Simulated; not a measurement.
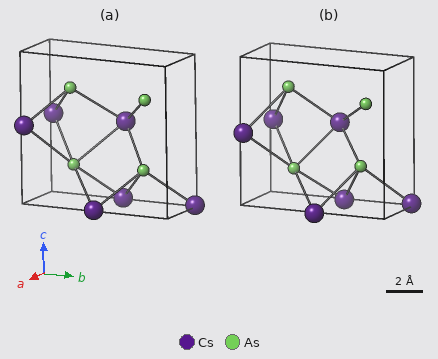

The structure of a crystal of CsAs (a generated structure, set up in P1) (coarse preliminary run) before (left) and after (right) a relaxation, at one scale.

The picture is a ball-and-stick view of the cell of the calculation, seen slightly off an axis.

Level of theory: DFT PBE, scalar-relativistic, plane waves, PAW.

Input file:
```yaml
crystal:
  lattice:
    - [0.0089975311, 0.0826713653, 4.4047783632]
    - [8.7374389431, -0.1414573937, 0.0179950623]
    - [-0.1414573937, 8.6545211293, 0.1653427306]
  atoms:
    - { symbol: Cs, position: [0.0027545069, 0.0207622407, 0.516853689] }
    - { symbol: Cs, position: [0.0412534172, -0.0051427589, 1.0112548975] }
    - { symbol: Cs, position: [0.010137237, 0.5191209361, 0.513211446] }
    - { symbol: Cs, position: [-9.37392e-05, 0.4920238557, 0.0064530051] }
    - { symbol: As, position: [0.4498489468, 0.2461070695, 0.238204445] }
    - { symbol: As, position: [0.5039292402, 0.2406342651, 0.7471593526] }
    - { symbol: As, position: [0.4760330001, 0.7312171865, 0.2499134951] }
    - { symbol: As, position: [0.5161373911, 0.7552772056, 0.7169496696] }
basis:
  ecutwfc: 420
kpoints:
  mp_grid: { grid: [6, 4, 4] }
hamiltonian:
  xc: pbe
scf:
  occupations: { method: gaussian, width: 0.2 }
  lower_state_search: "off"
output:
  forces: true
  stress: true
  eigenvalues: true
relax:
  adjacent_minimum: "off"
  f_tol: 0.025
  max_steps: 60
  cell: { stress_tol: 0.25 }
```

Command:
```bash
dft run input.yaml --threads 1 --pin off --max-ram 2048MiB --backend cpu --events-out ev --progress --plain --runs-dir out
```

> What changed between the two?

The run was cut off at its time limit before the relaxation converged, so the last structure is only a point on the way. The largest moves relative to the cell, 0.31 Å, are those of Cs3 and As7. As7 goes along [1 0 2]. By element the largest moves are As 0.31 Å, Cs 0.31 Å. Cell: a 4.406 → 4.461 Å (+1.2 %), b 8.739 → 8.624 Å (−1.3 %), c 8.657 → 8.413 Å (−2.8 %), α 91.9° → 91.2°, β 87.8° → 89.5°, γ 89.8° → 89.9°. Volume −2.8 %. Among the contacts that change: Cs3–As5 4.192 → 3.765 Å, Cs1–As7 4.147 → 3.756 Å, Cs3–As8 3.398 → 3.677 Å, Cs2–As6 4.017 → 3.740 Å. The space group stays P1 (No. 1). After 2 geometry steps the energy has fallen by 93.0 meV per atom. Largest force component: 0.49 eV/Å at the start, 0.81 eV/Å at the end. Pressure: −0.16 GPa at the start and −0.56 GPa at the end.

Cost: the PBE cell relaxation behind this (8 atoms in its input) was stopped at its time limit after 5.4 min of wall time on one thread of Arm Neoverse V2, with a peak memory of 0.93 GiB. The host was shared with other jobs. The program was a development build.
